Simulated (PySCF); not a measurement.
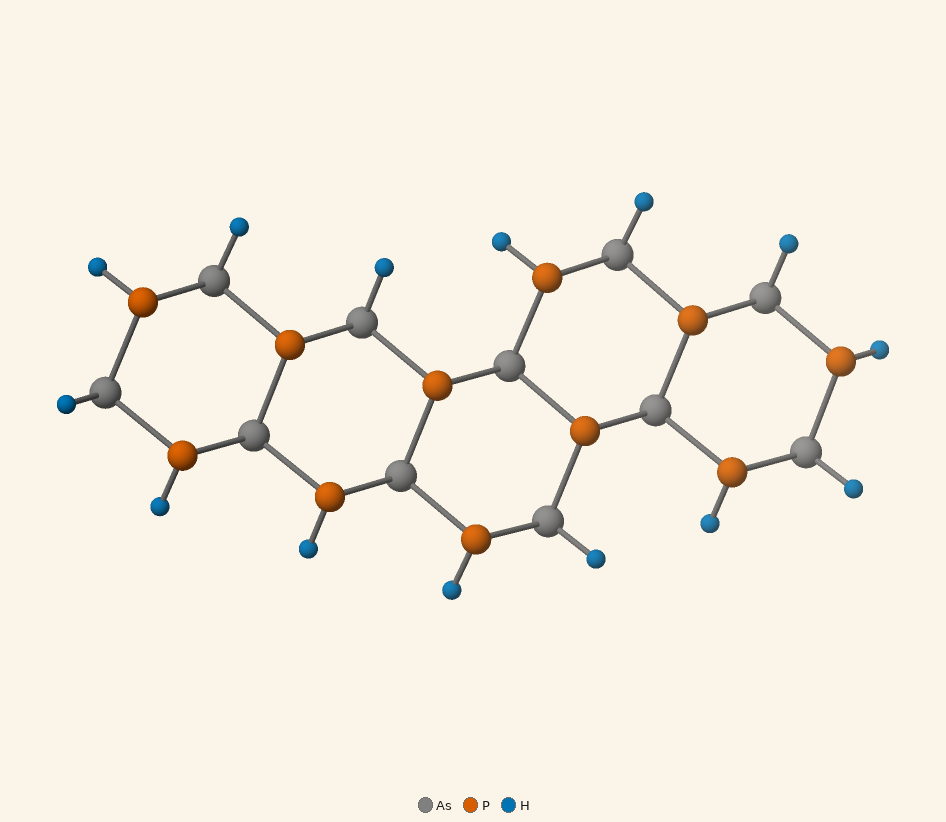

The computed structure is the end point of a GFN2-xTB optimisation. No frequency run is at hand to confirm it as a minimum. Level of theory: PBE/def2-SVP, gas phase (PySCF 2.14.0). Excitations: vertical, linear response.

**Give the HOMO energy (Kohn–Sham orbital) at this level.**

−5.12 eV.

**Give the dipole moment at this level.**

2.52 D.

**What is the LUMO energy (Kohn–Sham orbital)?**

−2.61 eV.

**Estimate the mean static polarisability.**

687.3 bohr³.

The geometry is semi-empirical. Around As, P such bond lengths and angles can be off by a tenth of an ångström or more and by several degrees, and values that hang on the shape move with them.

The TDDFT PBE/def2-SVP run behind this (36 atoms in its input) took 2.2 min (wall time) on 2 threads of Arm Neoverse N1, with a peak memory of 1.5 GiB. The host was shared with other jobs, which can slow a run.
